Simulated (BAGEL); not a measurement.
# CH4AsN (SMILES C1N[AsH]1): HF/aug-cc-pVDZ (density fitting with qzvpp-jkfit)

Aim: the energy change on altering one bond length of CH4AsN at HF/aug-cc-pVDZ (density fitting with qzvpp-jkfit), from 2 runs. 

The calculation is run with BAGEL 1.2.2.

7 further runs of the same task are left out: 4 that didn't finish, 3 set aside as unsound or not needed. Runs told in other sessions of the task aren't counted.

## (1) The system as given

The species is CH4AsN (7 atoms), meant as a singlet with charge 0. As SMILES, `C1N[AsH]1`. Geometry: relaxed at PBE0-D4/def2-TZVP.

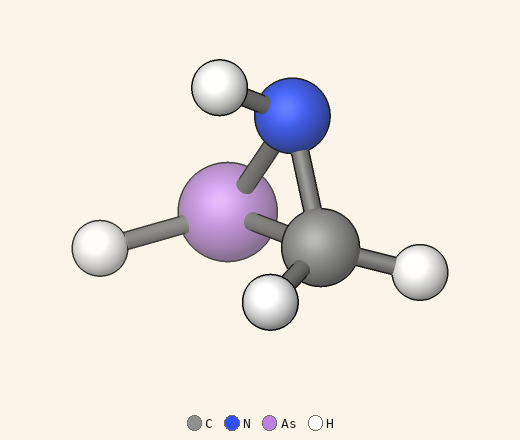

The structure, seen from a chosen angle (carbon grey, nitrogen blue, arsenic purple, hydrogen white).

## (2) A single-point energy at HF/aug-cc-pVDZ (density fitting with qzvpp-jkfit)

job.json

```json
{ "bagel" : [

{
  "title" : "molecule",
  "basis" : "aug-cc-pvdz.json",
  "df_basis" : "qzvpp-jkfit",
  "angstrom" : "true",
  "geometry" : [
    { "atom" : "C", "xyz" : [      -0.558800,      -0.027500,      -0.489100 ] },
    { "atom" : "N", "xyz" : [      -0.466700,       0.191100,       0.920000 ] },
    { "atom" : "As", "xyz" : [       0.756200,      -1.194700,       0.387100 ] },
    { "atom" : "H", "xyz" : [      -1.470300,      -0.517900,      -0.815700 ] },
    { "atom" : "H", "xyz" : [      -0.165800,       0.714400,      -1.178700 ] },
    { "atom" : "H", "xyz" : [       0.045600,       1.040100,       1.133900 ] },
    { "atom" : "H", "xyz" : [       1.920900,      -0.273600,      -0.003100 ] }
  ]
},

{ "title" : "hf" },

{ "title" : "print", "file" : "orbitals.molden", "orbitals" : "true" }

]}
```

The basis set aug-cc-pVDZ is read from a file made from the Basis Set Exchange's data (not shown).

Run with:

```bash
BAGEL_NUM_THREADS=1 BAGEL job.json > job.out
```

Log:

```text
* using 1 threads per process

  ===============================================================
  ===============================================================

  *** Geometry ***

  { "atom" : "C", "xyz" : [     -1.055979,     -0.051967,     -0.924265 ] },
  { "atom" : "N", "xyz" : [     -0.881935,      0.361127,      1.738548 ] },
  { "atom" : "As", "xyz" : [      1.429011,     -2.257656,      0.731513 ] },
  { "atom" : "H", "xyz" : [     -2.778464,     -0.978689,     -1.541450 ] },
  { "atom" : "H", "xyz" : [     -0.313317,      1.350020,     -2.227420 ] },
  { "atom" : "H", "xyz" : [      0.086172,      1.965504,      2.142760 ] },
  { "atom" : "H", "xyz" : [      3.629975,     -0.517029,     -0.005858 ] },

  Number of auxiliary basis functions:      490

  Since a DF basis is specified, we compute 2- and 3-index integrals:
    o Being stored without compression. Storage requirement is 0.055 GB

  Number of basis functions:      118
  Number of electrons      :       50

    * METHOD: MOLECULE                             0.23

  *** RHF ***

  === Nuclear Repulsion ===
   182.6318846908

      * DIIS with orbital gradients will be used.

  === RHF iteration (aug-cc-pvdz.json) ===
      0      -2328.24583440          0.02674546           0.08
      1      -2328.31758213          0.03168594           0.07
      2      -2328.76372811          0.00358572           0.07
      3      -2328.77156563          0.00075384           0.07
      4      -2328.77204053          0.00029384           0.07
      5      -2328.77212451          0.00008648           0.07
      6      -2328.77213625          0.00003092           0.07
      7      -2328.77213763          0.00000801           0.07
      8      -2328.77213773          0.00000414           0.07
      9      -2328.77213775          0.00000200           0.07
     10      -2328.77213776          0.00000076           0.07
     11      -2328.77213776          0.00000035           0.07
     12      -2328.77213776          0.00000015           0.07
     13      -2328.77213776          0.00000005           0.07
     14      -2328.77213776          0.00000002           0.07
     15      -2328.77213776          0.00000001           0.07
    * SCF iteration converged.

    * Permanent dipole moment:
           (   -0.317006,    -0.413068,     0.492896) a.u.

    * METHOD: HF                                   1.35

    * METHOD: PRINT                                0.01

  ===============================================================
```

Run time: 1.8 s. Hardware: 1 thread of Intel Xeon 6975P-C (Granite Rapids), shared host; peak memory 0.17 GiB.

## (3) The distorted shape

input.json

```json
{ "bagel" : [

{
  "title" : "molecule",
  "basis" : "aug-cc-pvdz.json",
  "df_basis" : "qzvpp-jkfit",
  "angstrom" : true,
  "geometry" : [
    { "atom" : "C", "xyz" : [   -0.617736,   -0.138759,   -0.385684 ] },
    { "atom" : "N", "xyz" : [   -0.525636,    0.079841,    1.023416 ] },
    { "atom" : "As", "xyz" : [    0.697264,   -1.305959,    0.490516 ] },
    { "atom" : "H", "xyz" : [   -1.529236,   -0.629159,   -0.712284 ] },
    { "atom" : "H", "xyz" : [   -0.165800,    0.714400,   -1.178700 ] },
    { "atom" : "H", "xyz" : [   -0.013336,    0.928841,    1.237316 ] },
    { "atom" : "H", "xyz" : [    1.861964,   -0.384859,    0.100316 ] }
  ]
},
{ "title" : "hf" },
{ "title" : "print", "file" : "orbitals.molden", "orbitals" : true }

]}
```

The basis set aug-cc-pVDZ is read from a file made from the Basis Set Exchange's data (not shown).

Run with:

```bash
BAGEL_NUM_THREADS=1 BAGEL input.json > input.out
```

Log:

```text
* using 1 threads per process

  ===============================================================
  ===============================================================

  *** Geometry ***

  { "atom" : "C", "xyz" : [     -1.167352,     -0.262217,     -0.728837 ] },
  { "atom" : "N", "xyz" : [     -0.993308,      0.150878,      1.933976 ] },
  { "atom" : "As", "xyz" : [      1.317638,     -2.467905,      0.926941 ] },
  { "atom" : "H", "xyz" : [     -2.889837,     -1.188938,     -1.346022 ] },
  { "atom" : "H", "xyz" : [     -0.313317,      1.350020,     -2.227420 ] },
  { "atom" : "H", "xyz" : [     -0.025201,      1.755255,      2.338188 ] },
  { "atom" : "H", "xyz" : [      3.518602,     -0.727278,      0.189570 ] },

  Number of auxiliary basis functions:      490

  Since a DF basis is specified, we compute 2- and 3-index integrals:
    o Being stored without compression. Storage requirement is 0.055 GB

  Number of basis functions:      118
  Number of electrons      :       50

    * METHOD: MOLECULE                             0.23

  *** RHF ***

  === Nuclear Repulsion ===
   181.8226696158

      * DIIS with orbital gradients will be used.

  === RHF iteration (aug-cc-pvdz.json) ===
      0      -2328.24246604          0.02629557           0.08
      1      -2328.29869996          0.03158966           0.08
      2      -2328.74938952          0.00355782           0.08
      3      -2328.75731760          0.00068223           0.08
      4      -2328.75772748          0.00027566           0.08
      5      -2328.75780276          0.00008220           0.08
      6      -2328.75781403          0.00003111           0.08
      7      -2328.75781550          0.00000852           0.08
      8      -2328.75781561          0.00000473           0.08
      9      -2328.75781564          0.00000229           0.08
     10      -2328.75781565          0.00000085           0.08
     11      -2328.75781565          0.00000043           0.08
     12      -2328.75781565          0.00000019           0.08
     13      -2328.75781565          0.00000007           0.08
     14      -2328.75781565          0.00000003           0.08
     15      -2328.75781565          0.00000001           0.07
     16      -2328.75781565          0.00000000           0.08
    * SCF iteration converged.

    * Permanent dipole moment:
           (   -0.323201,    -0.382997,     0.452543) a.u.

    * METHOD: HF                                   1.51

    * METHOD: PRINT                                0.01

  ===============================================================
```

Wall time 1.9 s (1 thread of Intel Xeon 6975P-C (Granite Rapids), shared host); peak memory 0.17 GiB.

## (4) Results

Level: HF/aug-cc-pVDZ (density fitting with qzvpp-jkfit).

| quantity | value |
| --- | --- |
| first shape: total energy | -2328.77214 Eh |
| first shape: dipole moment | 1.82 D |
| first shape: HOMO energy | -9.38 eV |
| first shape: LUMO energy | 0.96 eV |
| first shape: HOMO–LUMO gap | 10.34 eV |
| distorted shape: total energy | -2328.75782 Eh |
| distorted shape: dipole moment | 1.72 D |
| distorted shape: HOMO energy | -9.40 eV |
| distorted shape: LUMO energy | 0.95 eV |
| distorted shape: HOMO–LUMO gap | 10.35 eV |
| energy change with the C1–H5 bond stretched from 1.086 to 1.249 Å | 0.390 eV |

**Reading.** With the C1–H5 bond stretched from 1.086 to 1.249 Å the energy rises by 0.39 eV (37.6 kJ/mol). The first shape isn't relaxed at this level, so the change isn't measured from a minimum.
